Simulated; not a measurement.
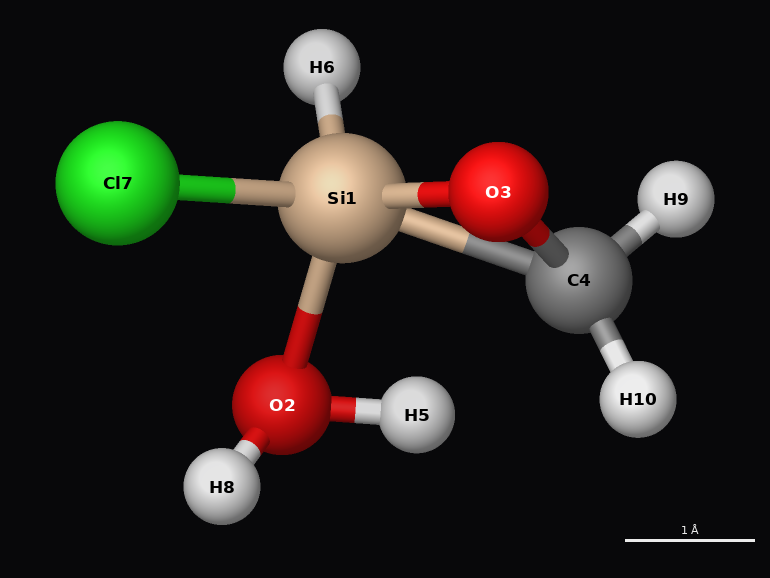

Orthographic view with a scale bar. The geometry was computed by a saddle-point search with PBE0-D4/def2-TZVP.

Write Cartesian coordinates in Å in the frame of the picture: x to the right, y up, z towards the viewer, origin at the mean of the atomic positions.

```xyz
10
CH5ClO2Si
Si  -0.52   0.66   0.11
O   -0.99  -0.95  -0.67
O    0.69   0.71   1.18
C    1.32   0.02   0.01
H    0.06  -1.03  -0.70
H   -0.68   1.68  -0.94
Cl  -2.28   0.77   1.23
H   -1.46  -1.59  -0.12
H    2.08   0.65  -0.46
H    1.78  -0.91   0.36
```

The run behind this (10 atoms in its input) needed 12 s (wall time) on 4 threads of Arm Neoverse V1. The host was shared, and the program was a development build.
